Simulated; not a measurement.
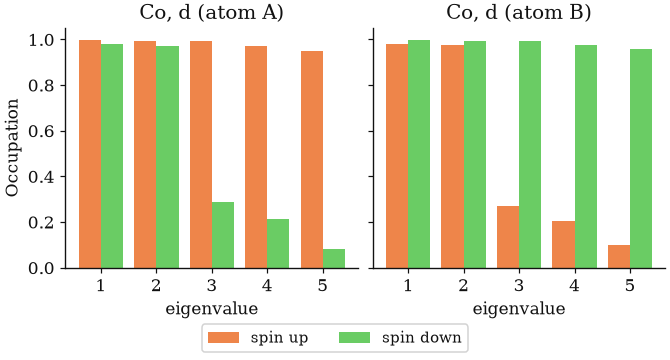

Eigenvalues of the local occupation matrix of the d shell, one panel for each unlike atom (Löwdin-orthogonalised atomic projectors).

System: CoRhO4, space group P1 (No. 1), 12 atoms in the cell, a cell with substituted atoms.

Space group P1 (No. 1). a = 4.391 Å, b = 4.688 Å, c = 5.263 Å, α = 90.03°, β = 90.24°, γ = 91.21°
```
atom  site  symmetry       x       y       z
   O    1a         1  0.2324  0.6155  0.8781
   O    1a         1  0.7552  0.9266  0.8746
   O    1a         1  0.7592  0.3905  0.1290
   O    1a         1  0.2696  0.0945  0.1101
   O    1a         1  0.2950  0.0640  0.5990
   O    1a         1  0.7224  0.4383  0.5869
   O    1a         1  0.7281  0.9325  0.3993
   O    1a         1  0.3004  0.5586  0.3960
  Rh    1a         1  0.4999  0.2651  0.3227
  Rh    1a         1  0.4916  0.7408  0.6761
  Co    1a         1  0.9847  0.2443  0.8095
  Co    1a         1  0.9822  0.7484  0.1976
```

DFT with PBE, PAW plane waves, Ueff = 6.18 eV on Co d, spin-polarised, 4×4×4 k mesh, Fermi-Dirac smearing of 0.1 eV.

What configuration do these occupations show?

Counting eigenvalues over 0.6 as filled, Co (atom A) has 7 filled d states (d⁷), 5 up and 2 down, high spin; the eigenvalues sum to 7.4; Co (atom B) has 7 filled d states (d⁷), 2 up and 5 down, high spin; the eigenvalues sum to 7.4. The small eigenvalues come from mixing with neighbours' orbitals.

This magnetic state lies 8 meV an atom above the lowest one found. The structure was built from a prototype or by substitution, so it need not be a known phase. The atoms aren't at rest in this cell (largest force 8.8 eV/Å), so the relaxed material can differ. The cell is at 66 GPa in this functional.

Time and hardware: the run behind this (12 atoms in its input) took 4.2 min of wall time on 2 threads (processor not recorded). The program was a development build.
